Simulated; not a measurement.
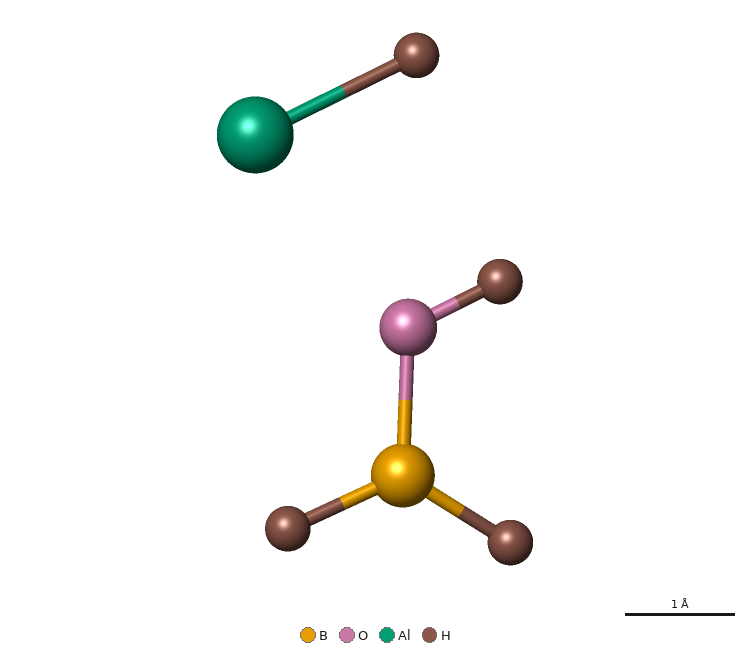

Rendered structure (ball-and-stick style). Every bond is drawn as one stick, whatever its order.

The geometry was computed by an optimisation with PBE0-D4/def2-TZVP. No frequency run is at hand to confirm it as a minimum.

Q: Count the atoms of each element.

A: AlBH₄O, 7 atoms: 1 aluminium, 1 boron, 4 hydrogen and 1 oxygen. Judged by distances it falls into 2 fragments: BH3O, AlH.

Q: How many sets of symmetry-equivalent atoms are there?

A: 7: 1 B, 1 O, 1 Al, 1 H, 1 H, 1 H, 1 H.

Q: What is the point group of this geometry?

A: Cs.

Q: How many bonds of each kind are drawn?

A: 2 B–H, 1 B–O, 1 O–H, 1 Al–H. Sticks follow a distance rule.

Time and hardware: the PBE0-D4/def2-TZVP run behind this (7 atoms in its input) needed 49 s of wall time on 2 threads of Intel Xeon Platinum 8259CL. The host was shared with other jobs. The program was a development build.
